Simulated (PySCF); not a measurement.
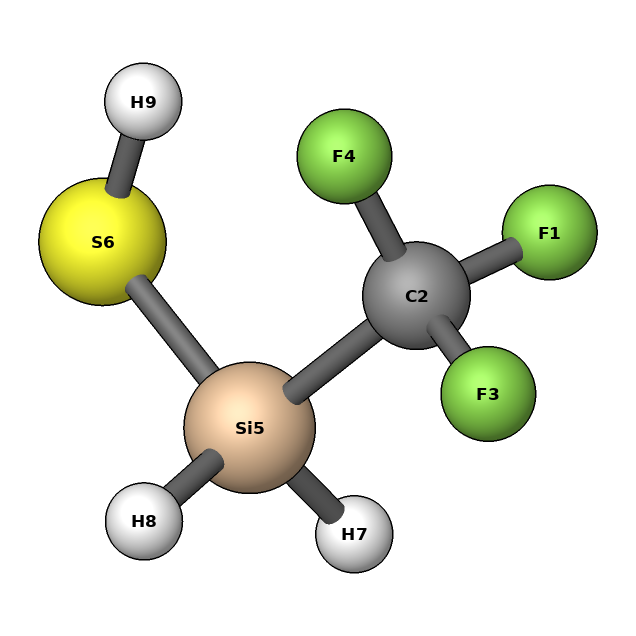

The questions are on isotropic NMR shieldings of the F atoms. The computed structure is the end point of a GFN2-xTB optimisation. No frequency run is at hand to confirm it as a minimum. Properties computed with GIAO PBE0/pcSseg-1 NMR shielding, non-relativistic, gas phase (PySCF 2.14.0).

List the isotropic NMR shieldings of the F atoms.

```csv
atom,σ (ppm)
F1,242.2
F3,245.1
F4,249.0
```

The geometry is semi-empirical. Around Si such bond lengths and angles can be off by a tenth of an ångström or more and by several degrees, and values that hang on the shape move with them.

Cost: the PBE0/pcSseg-1 NMR shielding run behind this (9 atoms in its input) took 21 s (wall time) on one thread of Arm Neoverse N1, with a peak memory of 0.62 GiB. The host was shared with other jobs, which can slow a run.
